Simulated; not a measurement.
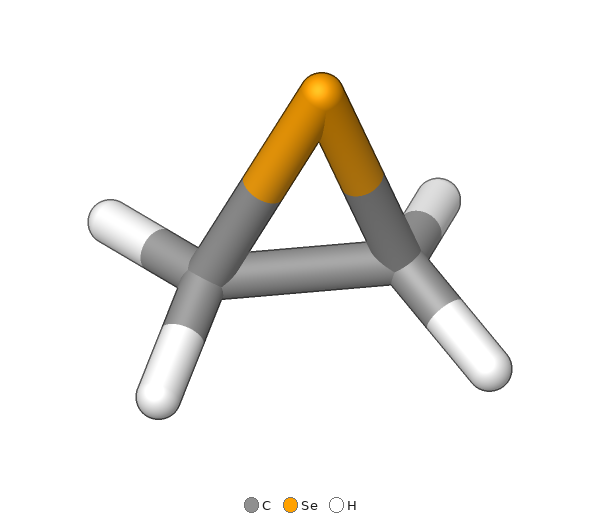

Geometry: relaxed with PBE0-D4/def2-TZVP with one coordinate held away from its value at the minimum. Level of theory: RKS PBE0-D4/def2-TZVP.

### What is the dipole moment?

2.00 D.

### What is the dispersion correction?

−9.5 kJ/mol.

Cost: the run behind this (7 atoms in its input) took 16 s of wall time on 2 threads (processor not recorded). The program was a development build.
